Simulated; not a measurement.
# CSO (singlet): trial inputs and their diagnosis at distance O2–S3 = 5.973 Å

2 inputs are run for CSO (singlet) as typed; the log has to tell whether the result can be used and what must change.

Computed with an electronic-structure code, Gaussian basis. Level: the settings change from run to run.

## (1) The system

The geometry derives from a PBE0/def2-TZVP stationary point (not a proven minimum). One bond is set to the value named and the two fragments are kept rigid.

3 atoms, charge 0, spin multiplicity 1.

Atoms are counted from 1 here; the program's logs count them from 0.

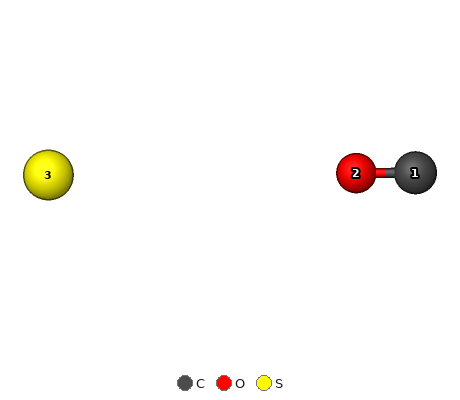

The structure; carbon dark grey, oxygen red, sulfur yellow; atoms are numbered from 1 in the order of the file.

Geometry (Å):

```
C     0.0000    0.0000   -2.7561
O     0.0000    0.0000   -1.6084
S     0.0000    0.0000    4.3646
```

## (2) Try 1

in.yaml

```yaml
crystal:
  periodic: [false, false, false]
  atoms:
    - {symbol: C, position_ang: [0.000000, 0.000000, -2.756133]}
    - {symbol: O, position_ang: [0.000000, 0.000000, -1.608433]}
    - {symbol: S, position_ang: [0.000000, 0.000000, 4.364567]}
basis:
  gaussian: {orbitals: "6-31G*"}
correlation: {method: fic_mrcisd_q, electrons: outside_noble_gas, active_space: {window: {electrons: 2, orbitals: 2}, places: [1, 2]}}
accuracy: high
```

Launch:

```console
dft run in.yaml --threads 1 --pin off --events-out ev --progress --plain --max-ram 2393MiB
```

The program printed:

```text
Error: invalid value for `correlation.active_space`: name one of window, places and ras
```

Run time: 0.03 s. Hardware: 1 thread of Arm Neoverse V1, shared host.

What is wrong: The run was refused. The active space is defined twice. Fix: keep one definition.

## (3) Try 2

in.yaml

```yaml
crystal:
  periodic: [false, false, false]
  atoms:
    - {symbol: C, position_ang: [0.000000, 0.000000, -2.756133]}
    - {symbol: O, position_ang: [0.000000, 0.000000, -1.608433]}
    - {symbol: S, position_ang: [0.000000, 0.000000, 4.364567]}
basis:
  gaussian: {orbitals: def2-mTZVP}
magnetization: {spin_polarized: false, initial_magnetization: 1}
correlation: {method: ccsd_t, electrons: outside_noble_gas}
scf: {lower_state_search: light}
```

The command is unchanged.

The program printed:

```text
Error: a molecule whose nuclei and cores have a total charge of 30 cannot have a net charge of 0 together with 1 unpaired electrons
```

Wall time 0.03 s (1 thread of Arm Neoverse V1, shared host).

Diagnosis: The run was refused. The number of unpaired electrons doesn't fit the electron count. Fix: make charge and initial_magnetization agree.

## (4) How the runs ended

| try | level | ended | cause | time |
| --- | --- | --- | --- | --- |
| 1 | MRCISD+Q(2,2)/6-31G* | refused | the active space is defined twice | 0.03 s |
| 2 | CCSD(T) on ROHF/def2-mTZVP | refused | the number of unpaired electrons doesn't fit the electron count | 0.03 s |

2 refused.
